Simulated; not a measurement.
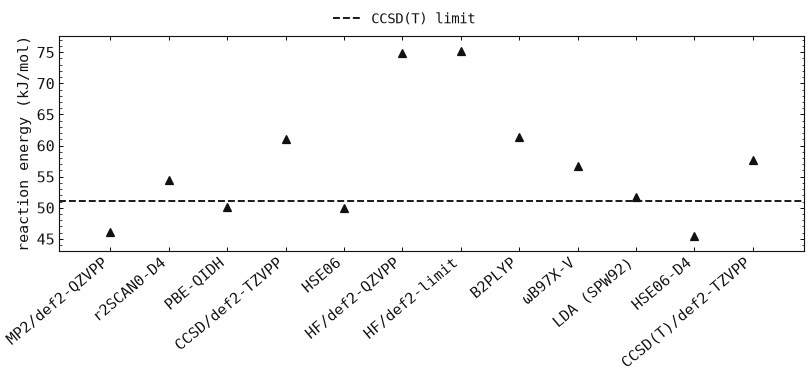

Electronic reaction energy of CH₅FO₂Si (C[Si](O)(O)F) + HBr (Br) → CH₅BrO₂Si (C[Si](O)(O)Br) + HF (F) (SMILES in brackets) at several levels (functionals in def2-TZVPP unless a basis is named), isolated molecules at PBE0-D4 triple-zeta geometries, minima by their frequencies, no zero-point or thermal terms. The line is frozen-core CCSD(T) at the basis limit (MP2 extrapolated from triple and quadruple zeta, plus CCSD(T) less MP2 in a smaller set). PBE-QIDH and B2PLYP hold a correlation term that converges slowly with the basis, so part of the distance to the limit is basis error. No dispersion term is added to PBE-QIDH, HSE06 and B2PLYP. The distance of MP2/def2-QZVPP, CCSD/def2-TZVPP and CCSD(T)/def2-TZVPP to the limit includes basis error. The limit lies 6.5 kJ/mol from CCSD(T)/def2-TZVPP, so the line itself is uncertain by a part of that.

### Which level comes closest to the line (CCSD(T) limit), and which misses most?

Closest LDA (SPW92) (51.7 kJ/mol), against 51.1 kJ/mol; farthest HF/def2-limit (75.2 kJ/mol).

### What range do the values span, the line included?

From 45.4 kJ/mol (HSE06-D4) to 75.2 kJ/mol (HF/def2-limit).

Note: no scalar relativity up to krypton; outer-core shells are correlated without core-valence functions, which makes the correlated values less sure.
